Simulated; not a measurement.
# The perfect AlAs wire along [110], 8 atoms a period, H-terminated, part 2 of 3

What gap, if any, does the AlAs wire along [110], 8 atoms a period, H-terminated have, and how does it change with the functional and under strain?

DFT PBE, plane waves, PAW; relaxation of a wire's period; PAW set soft_1 (the session's first sound run).

So far. Step 2 (Relaxing the period): The cell's length comes to 4.150 Å with spin left out.

### 3. The perfect wire

This step: DFT PBE, plane waves, PAW; bands of a perfect wire; PAW set soft_1.

At the relaxed period the bands are computed along the axis; those that cross an energy going forward count the channels that a perfect wire would open there.

input.yaml reads:

```yaml
crystal:
  lattice:
    - [15.764, 0.0, 0.0]
    - [0.0, 13.416, 0.0]
    - [0.0, 0.0, 4.1502696365]
  atoms:
    - { symbol: H, position: [0.403908642, 0.241346654, 0.0] }
    - { symbol: Al, position: [0.449010553, 0.347339466, 0.0] }
    - { symbol: H, position: [0.222804295, 0.604434982, 0.5] }
    - { symbol: H, position: [0.222804295, 0.395529323, 0.5] }
    - { symbol: Al, position: [0.271719932, 0.499982153, 0.5] }
    - { symbol: As, position: [0.541622148, 0.646714605, 0.5] }
    - { symbol: As, position: [0.541622148, 0.353249701, 0.5] }
    - { symbol: H, position: [0.603425149, 0.734101683, 0.5] }
    - { symbol: H, position: [0.603425149, 0.265862623, 0.5] }
    - { symbol: Al, position: [0.631761952, 0.499982153, 0.5] }
    - { symbol: As, position: [0.365587505, 0.499982153, 0.0] }
    - { symbol: H, position: [0.403908642, 0.758617652, 0.0] }
    - { symbol: Al, position: [0.449010553, 0.65262484, 0.0] }
    - { symbol: As, position: [0.722048178, 0.499982153, 0.0] }
    - { symbol: H, position: [0.785093, 0.585445275, 0.0] }
    - { symbol: H, position: [0.785093, 0.414519031, 0.0] }
kpoints:
  mp_grid: { grid: [1, 1, 20] }
  band_path: { path: ["Γ", Z], npoints: 90 }
scf:
  occupations: { method: fermi_dirac, width: 0.05 }
hamiltonian:
  xc: pbe
  pseudopotentials: { kind: paw, paw: { folder: soft_1 } }
output:
  dos: { e_range: [-5, 4] }
  write_potential: true
  write_density: true
  volumetric_format: npy
```

On the command line:

```sh
dft run input.yaml --threads 4 --pin off --max-ram 16384MiB --backend cpu --events-out ev --progress --plain --runs-dir out
```

Numbers of over 12 decimals in the logs are rounded to 6 here.

The log of the run:

```text
[...]
Crystal: 16 atoms, lattice volume = 877.740 Å³
Basis set: ecut = 420 eV, 17141 PW (Γ)
Bands: 56, of which v1, the nominal top of the filled ones, is band 40 counted from 1 (39 counted from 0)
Symmetry: 4 space group operations
[...]
k-points: 11 of 20
[...]
SCF iter   1: F=—  HF=-21705.544152 eV  |F-HF|=—  |Δ(HF+E_count)|=         —  Δρ=3.30e-2  dr2=1.11e1  ethr=3.10e-3  ⟨swp⟩=8.4  Hψ=2997  notcnv=0  defer=1
[...]
SCF iter  10: F=-21701.933329 eV  HF=-21701.933329 eV  |F-HF|=7.27e-9  |Δ(HF+E_count)|=   1.74e-7  Δρ=8.90e-7  dr2=1.40e-8  ethr=1.25e-10  ⟨swp⟩=16.4  Hψ=3217  notcnv=0
SCF 1 converged in 10 iterations: F = -21701.933329 eV  dr2 = 1.40e-8
[...]
NSCF: frozen V_eff on 91 k-points
WARN: The output density's exchange-correlation potential varies sharply where the density is thin. Do not read a vacuum level from v_tot or v_xc, or from such a field of the output density. On a cell that repeats whose density bears no net charge and no dipole along the vacuum's axis use v_es (v_loc + v_h of the components); under efield.dipole_correction with no amplitude use v_es + v_field, which holds any externa [...]
SCF converged after 10 iterations
Free energy (F): -21701.933329 eV
[...]
Internal energy: -21701.933329 eV  (E = F + TS)
E sigma→0 (E₀):  -21701.933329 eV
Entropy (-TS):   -0.000000 eV (-0.000 meV/atom)
Fermi energy:    -1.882620 eV
[...]
--- Band table (eV; the first three rows and the last of 11) ---
  k-point 0: bands = [... 36 lower, -3.7387, -3.4533, -3.3351, -2.7395, -1.0434, -0.3073, -0.2662, 0.2142, ... 12 higher]
  k-point 1: bands = [... 36 lower, -3.8107, -3.4419, -3.3451, -2.8023, -0.9109, -0.2461, -0.1709, 0.2645, ... 12 higher]
  k-point 2: bands = [... 36 lower, -3.9248, -3.4331, -3.4215, -2.9268, -0.5538, -0.1354, 0.0308, 0.3985, ... 12 higher]
  k-point 10: bands = [... 36 lower, -3.9674, -3.8935, -3.8334, -3.7372, -0.0994, 0.1161, 0.2589, 0.2975, ... 12 higher]
```

Run time: 84 s. Hardware: 4 threads of Intel Xeon Platinum 8259CL at 2.50GHz (Skylake/Cascade Lake), shared host; peak memory 2.8 GiB; 5.4 min of CPU time.

In the SCF lines HF is the Harris–Foulkes energy and dr2 the Hartree energy of the density residual, in eV; the loop may stop once dr2 is under the threshold and the program's other checks hold. Hψ counts applications of the Hamiltonian.

This step gave:

* band gap: 1.696 eV

Electronic bands along the path, in eV, zero at the Fermi level:

| point | band 37 | band 38 | band 39 | band 40 | band 41 | band 42 | band 43 | band 44 |
| --- | --- | --- | --- | --- | --- | --- | --- | --- |
| Γ | -1.86 | -1.57 | -1.45 | -0.86 | 0.84 | 1.58 | 1.62 | 2.10 |
| Z | -2.08 | -2.01 | -1.95 | -1.85 | 1.78 | 2.00 | 2.14 | 2.18 |

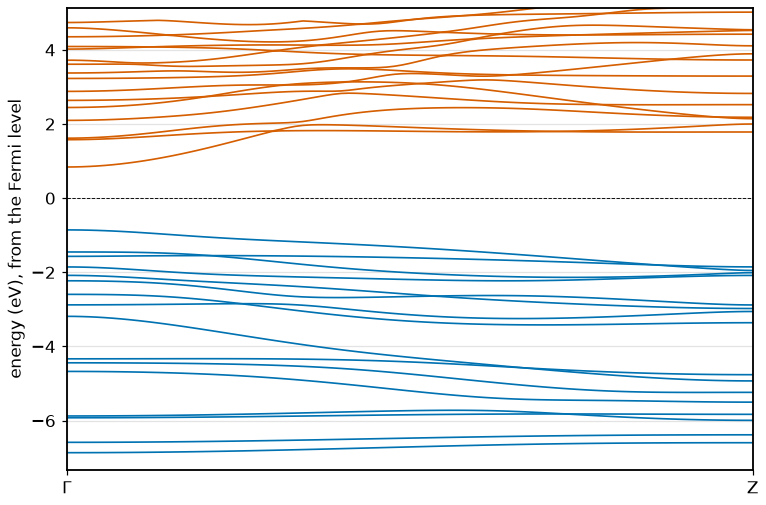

Electronic bands along the path; lines of filled and empty bands in two colours.

The gap is 1.70 eV, with spin left out.

The path shows a direct gap of 1.70 eV (valence top at Γ, conduction bottom at Γ).

### 4. Another level of theory

This step: DFT HSE06, plane waves, PAW; levels of a perfect wire at the PBE geometry; PAW set soft_1.

The atoms stay at the PBE geometry and the functional changes. HSE06 mixes in a quarter of short-range exact exchange, which removes part of the self-interaction that closes gaps; it is dear, so the mesh is thinner and no path is run. Against the first PBE run of this kind, the mesh along the wire has 8 points against 20.

Changes to input.yaml since step 3:

```diff
@@ -23,4 +23,3 @@
 kpoints:
-  mp_grid: { grid: [1, 1, 20] }
-  band_path: { path: ["Γ", Z], npoints: 90 }
+  mp_grid: { grid: [1, 1, 8] }
 scf:
@@ -28,8 +27,3 @@
 hamiltonian:
-  xc: pbe
+  xc: hse06
   pseudopotentials: { kind: paw, paw: { folder: soft_1 } }
-output:
-  dos: { e_range: [-5, 4] }
-  write_potential: true
-  write_density: true
-  volumetric_format: npy
```

The log of the run:

```text
[...]
Crystal: 16 atoms, lattice volume = 877.740 Å³
Basis set: ecut = 420 eV, 17141 PW (Γ)
Bands: 56, of which v1, the nominal top of the filled ones, is band 40 counted from 1 (39 counted from 0)
Symmetry: 4 space group operations
[...]
k-points: 5 of 8
[...]
SCF iter   7: F=-21701.922776 eV  HF=-21701.922776 eV  |F-HF|=7.09e-8  |Δ(HF+E_count)|=   1.11e-4  Δρ=8.68e-5  dr2=4.69e-5  ethr=1.22e-6  ⟨swp⟩=3.6  Hψ=530  notcnv=0
[...]
Fermi energy:    -2.001280 eV
[...]
--- Band table (eV; the first three rows and the last of 5) ---
  k-point 0: bands = [... 36 lower, -4.2949, -4.1046, -3.8582, -3.1829, -0.8200]
  k-point 1: bands = [... 36 lower, -4.5951, -4.0824, -3.9963, -3.4755, -0.0498]
  k-point 2: bands = [... 36 lower, -4.7660, -4.4453, -4.1569, -3.7504, 0.2420]
  k-point 4: bands = [... 36 lower, -4.5904, -4.5049, -4.4661, -4.4347, 0.2174]
  guard bands above this table: 15 of the run's 56 bands. The solve was not asked for them (output.publish_guard_bands: true or output.eigenvalues: true publishes all)
[key lines of the parts left out:]
Free energy (F): -21708.877126 eV
```

It took 4 min on 4 threads; peak memory 13 GiB; 15 min of CPU time.

Numbers from this step:

| Item | Value |
| --- | --- |
| band gap | 2.363 eV |

The gap is 2.36 eV, against 1.70 eV under PBE at the relaxed period.

### 5. With spin-orbit coupling, k-mesh 1×1×13

This step: DFT PBE, plane waves, fully relativistic PAW; bands of a perfect wire with spin-orbit coupling; PAW set soft_1.

Spin-orbit coupling mixes the spins and splits bands that cross or touch without it, so it can open or close channels. Fully relativistic datasets take the place of the scalar ones. Against the first PBE run of this kind, the mesh along the wire has 13 points against 20.

Changes to input.yaml since step 4:

```diff
@@ -23,3 +23,4 @@
 kpoints:
-  mp_grid: { grid: [1, 1, 8] }
+  mp_grid: { grid: [1, 1, 13] }
+  band_path: { path: ["Γ", Z], npoints: 90 }
 scf:
@@ -27,3 +28,6 @@
 hamiltonian:
-  xc: hse06
-  pseudopotentials: { kind: paw, paw: { folder: soft_1 } }
+  xc: pbe
+  pseudopotentials: { kind: paw_fr, paw: { folder: soft_1 } }
+magnetization:
+  noncollinear: true
+  spin_orbit: true
```

The log of the run:

```text
[...]
non-collinear run that drives no moment, with spin-orbit: no starting moment large enough to seed its density (crystal.atoms[].spin), no starting occupations that ask for one, no magnetisation constraint and no magnetic field, so the semilocal B_xc is pinned to zero
Crystal: 16 atoms, lattice volume = 877.740 Å³
Basis set: ecut = 420 eV, 17141 PW (Γ)
[...]
k-point 0: bands = [... 76 lower, -3.3329, -3.3329, -2.7326, -2.7326, -1.0430, -1.0430, -0.3070, -0.3070, ... 28 higher]
  k-point 1: bands = [... 76 lower, -3.3839, -3.3360, -2.8949, -2.8325, -0.7506, -0.7320, -0.1892, -0.1806, ... 28 higher]
  k-point 2: bands = [... 76 lower, -3.4417, -3.4350, -3.0754, -2.9885, -0.0865, -0.0707, -0.0403, -0.0394, ... 28 higher]
  k-point 6: bands = [... 76 lower, -3.7865, -3.7376, -3.7176, -3.7154, -0.0999, -0.0999, 0.0589, 0.0609, ... 28 higher]
[key lines of the parts left out:]
SCF converged after 10 iterations
Magnetization: |M| = 0.0000 μB,  M = (+0.0000, +0.0000, +0.0000) μB
Free energy (F): -21702.443427 eV
Fermi energy:    -1.883735 eV
```

Elapsed: 10 min, on 4 threads; peak memory 9.9 GiB.

Numbers from this step:

| Property | Result |
| --- | --- |
| band gap | 1.688 eV |

Electronic bands along the path, in eV, zero at the Fermi level; v1 is the highest filled band, c1 the lowest empty one:

| point | v4 | v3 | v2 | v1 | c1 | c2 | c3 | c4 |
| --- | --- | --- | --- | --- | --- | --- | --- | --- |
| Γ | -1.45 | -1.45 | -0.85 | -0.85 | 0.84 | 0.84 | 1.58 | 1.58 |
| Z | -1.94 | -1.94 | -1.85 | -1.85 | 1.78 | 1.78 | 2.00 | 2.00 |

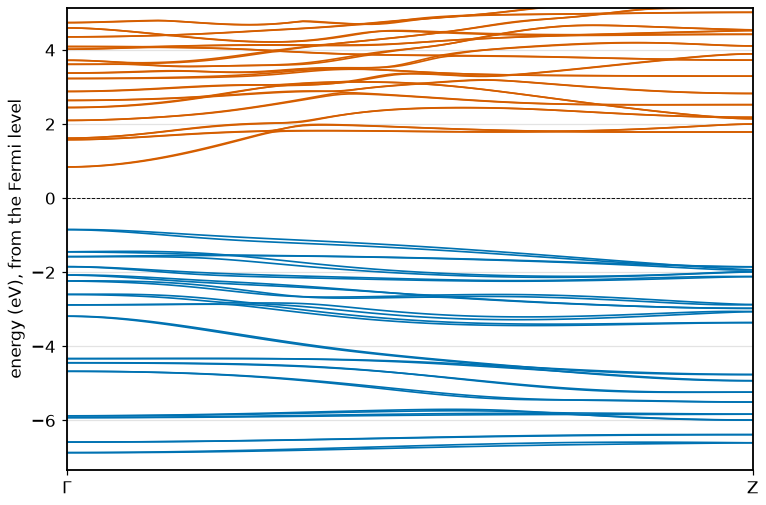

Electronic bands along the path; lines of filled and empty bands in two colours.

The gap is 1.69 eV, against 1.70 eV under PBE at the relaxed period, with no moment.

### 6. Cost and result by level

Times are for 4 threads of Intel Xeon Platinum 8259CL at 2.50GHz (Skylake/Cascade Lake), shared host. Results by setting:

| no. | run | band gap (eV) | time | memory (GiB) |
| --- | --- | --- | --- | --- |
| 1 | lead | 1.696 | 84 s | 2.8 |
| 2 | levels | 2.363 | 4 min | 13 |
| 3 | SOC | 1.688 | 10 min | 9.9 |

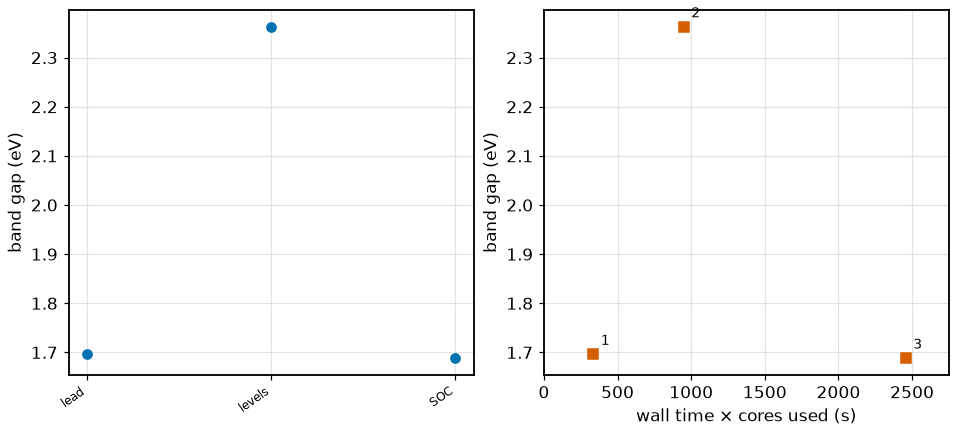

The series as plots; the last panel sets the first result against cost, with the runs numbered as in the table.

[end of part 2 of 3]

[Logs are printed without paths, hosts, clocks, repeated set-up lines and the standing remarks that a program may print on its own settings, such as how far it seeks lower states.]

[Hosts, paths, dates, database ids (printed as entryN), source tags and the programs' standing remarks are cut or masked in the printed files.]
